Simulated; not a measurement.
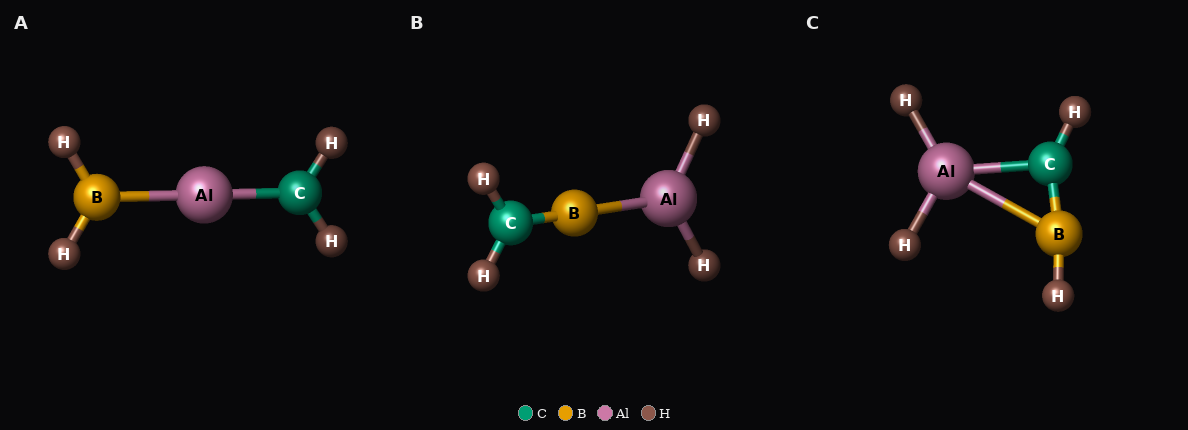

3 stationary structures of one formula. Geometries: PBE-D4/def2-SVP. Electronic energies: PBE-D4/def2-SVP, without zero-point energy. No frequency run is at hand to confirm each as a minimum. Each is one conformer, not always the lowest.

Question: Which is lowest in energy, and by how much?

Answer: C is lowest (Cs); B lies 62.2 kJ/mol above it (C2v), A lies 136.9 kJ/mol above it (C2v).

Time and hardware: 3 timed runs behind this (inputs of 7 atoms) needed 7 to 23 s of wall time each, on 2 threads of Arm Neoverse V2. The hosts were shared with other jobs. The program was a development build.
